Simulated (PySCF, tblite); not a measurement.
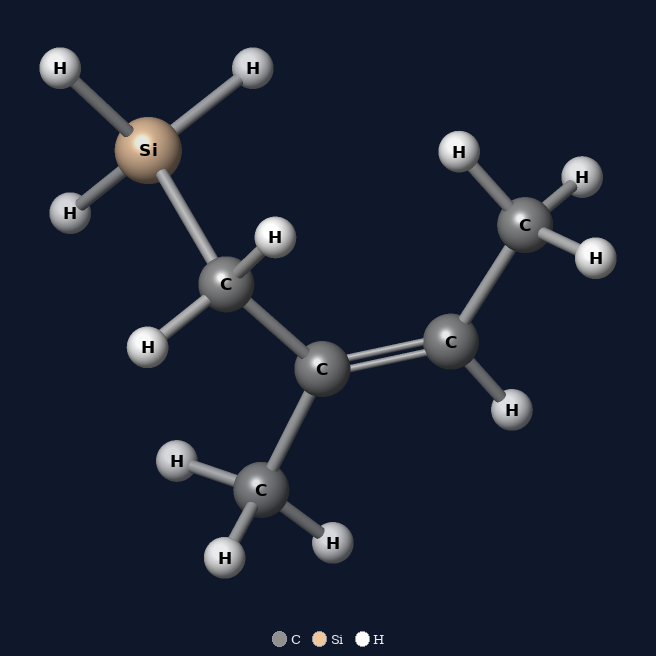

A ball-and-stick model of a molecule. Multiple sticks mark multiple bonds (one Kekulé form).

The computed structure is the end point of a GFN2-xTB optimisation. A GFN2-xTB frequency run at this geometry shows a minimum.

What is the molecular formula?

C5H12Si, 18 atoms: 5 carbon, 12 hydrogen and 1 silicon.

Name some functional groups or characteristic bonds that it holds.

Among them: alkene, Si–H bond.

The parts below concern this one geometry. Atoms keep their numbers from picture to picture.

**Geometry**

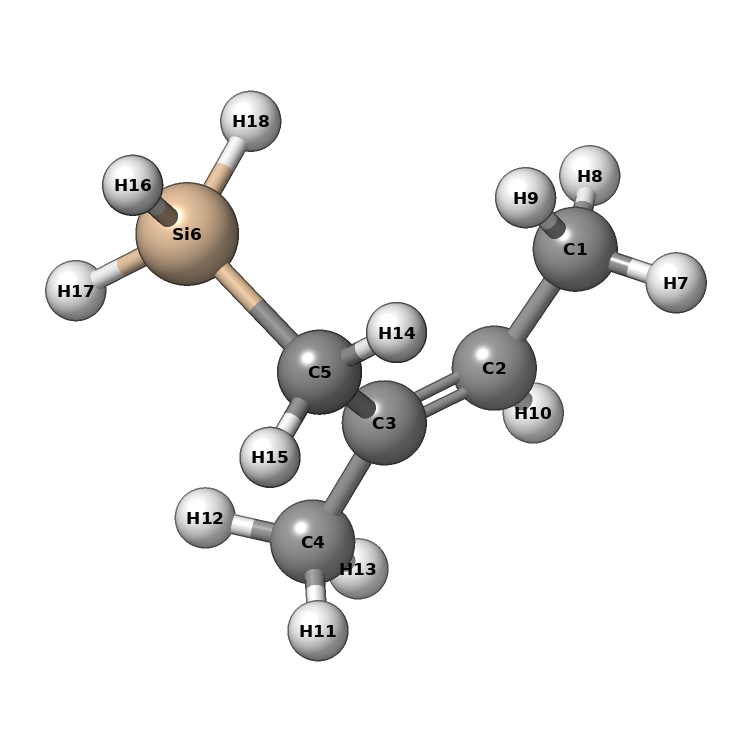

A GFN2-xTB frequency run at this geometry shows a minimum.

Describe the coordination of atom 4.

C4 has 4 neighbours (C3 at 1.50, H11 at 1.09, H12 at 1.09, H13 at 1.09 Å); the arrangement is tetrahedral.

What is the geometry at C5?

C5 has 4 neighbours (C3 at 1.50, Si6 at 1.91, H14 at 1.09, H15 at 1.09 Å); the arrangement is tetrahedral.

How are the neighbours of atom 1 arranged?

C1 has 4 neighbours (C2 at 1.50, H7 at 1.09, H8 at 1.09, H9 at 1.09 Å); the arrangement is tetrahedral.

Describe the coordination of atom 6.

Si6 has 4 neighbours (C5 at 1.91, H16 at 1.47, H17 at 1.46, H18 at 1.46 Å); the arrangement is tetrahedral.

What is the dihedral angle C2–C3–C5–Si6?

88° in size, that is about perpendicular.

**Electronic properties**

A GFN2-xTB frequency run at this geometry shows a minimum. Method: PBE0/pcSseg-1, gas phase (PySCF 2.14.0).

Predict the main results.

- dipole moment: 0.44 D
- HOMO energy (Kohn–Sham orbital): −6.51 eV
- LUMO energy (Kohn–Sham orbital): 0.64 eV
- HOMO–LUMO gap: 7.15 eV

**Charges**

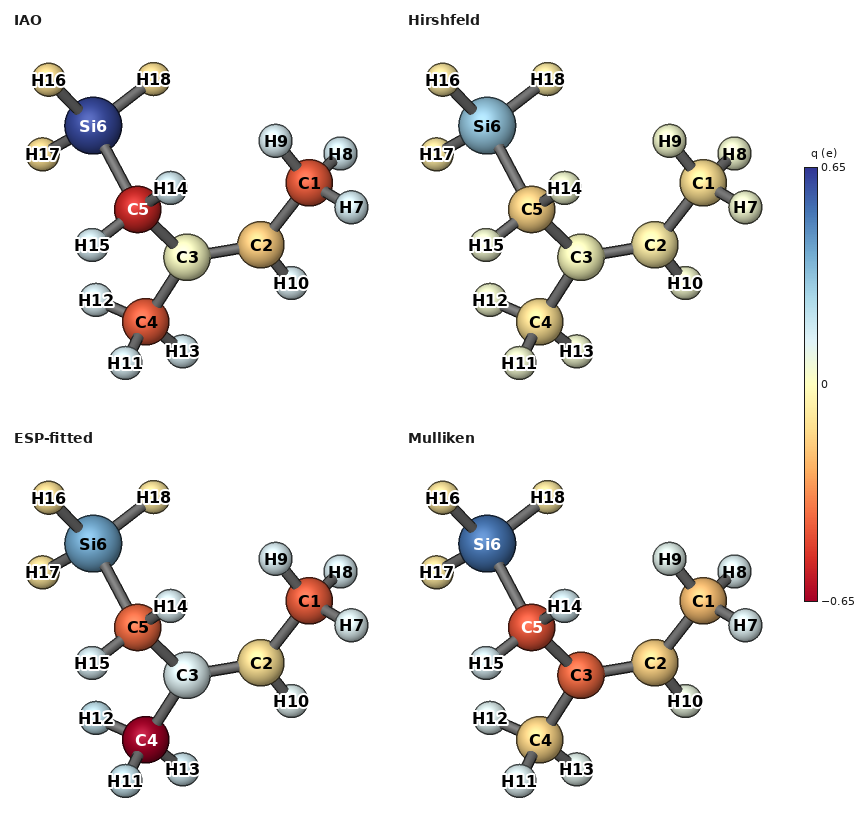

Atomic charges of one calculation by 4 schemes, on one colour scale. A GFN2-xTB frequency run at this geometry shows a minimum. Method: PBE0/pcSseg-1 (PySCF 2.14.0).

On which atom do the schemes disagree most?

On C3 (from −0.39 to 0.12 e); C4 (from −0.65 to −0.12 e).

List the charges (e), one line for each set of equivalent atoms.

| atom | IAO | Hirshfeld | ESP-fitted | Mulliken |
| --- | --- | --- | --- | --- |
| C1 | −0.42 | −0.12 | −0.42 | −0.21 |
| C2 | −0.18 | −0.06 | −0.11 | −0.16 |
| C3 | 0.01 | 0.00 | 0.12 | −0.39 |
| C4 | −0.42 | −0.12 | −0.65 | −0.15 |
| C5 | −0.54 | −0.15 | −0.39 | −0.44 |
| Si6 | 0.61 | 0.31 | 0.40 | 0.52 |
| H7 | 0.15 | 0.04 | 0.13 | 0.13 |
| H8 | 0.15 | 0.04 | 0.13 | 0.12 |
| H9 | 0.14 | 0.04 | 0.13 | 0.11 |
| H10 | 0.13 | 0.04 | 0.12 | 0.08 |
| H11 | 0.14 | 0.04 | 0.19 | 0.12 |
| H12 | 0.14 | 0.04 | 0.20 | 0.12 |
| H13 | 0.14 | 0.04 | 0.17 | 0.11 |
| H14 | 0.15 | 0.04 | 0.14 | 0.16 |
| H15 | 0.15 | 0.04 | 0.15 | 0.14 |
| H16 | −0.12 | −0.08 | −0.12 | −0.09 |
| H17 | −0.12 | −0.08 | −0.10 | −0.09 |
| H18 | −0.12 | −0.08 | −0.09 | −0.08 |

**NMR shielding**

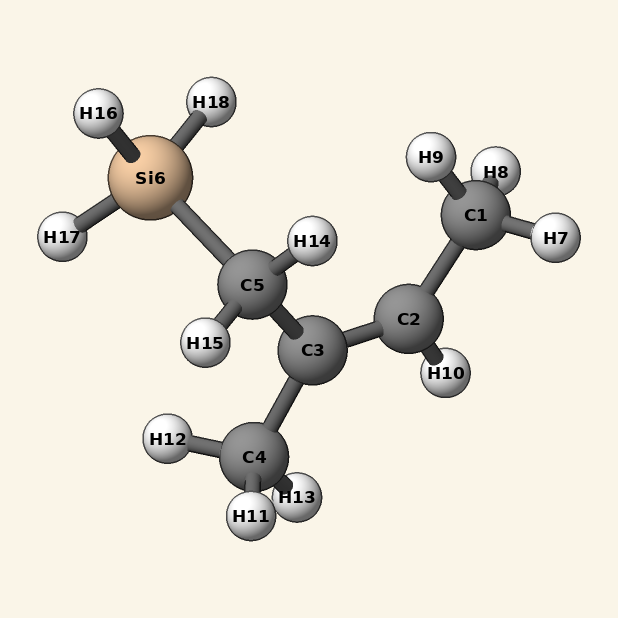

A GFN2-xTB frequency run at this geometry shows a minimum. Level of theory: GIAO PBE0/pcSseg-1 NMR shielding, non-relativistic, gas phase (PySCF 2.14.0). Principal shieldings σ11 ≤ σ22 ≤ σ33, span Ω = σ33 − σ11, skew κ = 3(σiso − σ22)/Ω.

Give the shielding tensors of the Si atoms.

| atom | σ11 | σ22 | σ33 | σiso | Ω | κ |
| --- | --- | --- | --- | --- | --- | --- |
| Si6 | 389.7 | 415.7 | 466.1 | 423.8 | 76.4 | 0.32 |

Shieldings and span in ppm.

Mulliken values depend strongly on the basis set and can even reverse the polarity of a bond. The geometry is semi-empirical. Around Si such bond lengths and angles can be off by a tenth of an ångström or more and by several degrees, and values that hang on the shape move with them.

Wall-clock with 18 atoms in the input: PBE0/pcSseg-1 NMR shielding in PySCF, 44 s, on one thread of Arm Neoverse N1. Time covers all that its run computed. The hosts were shared with other jobs.
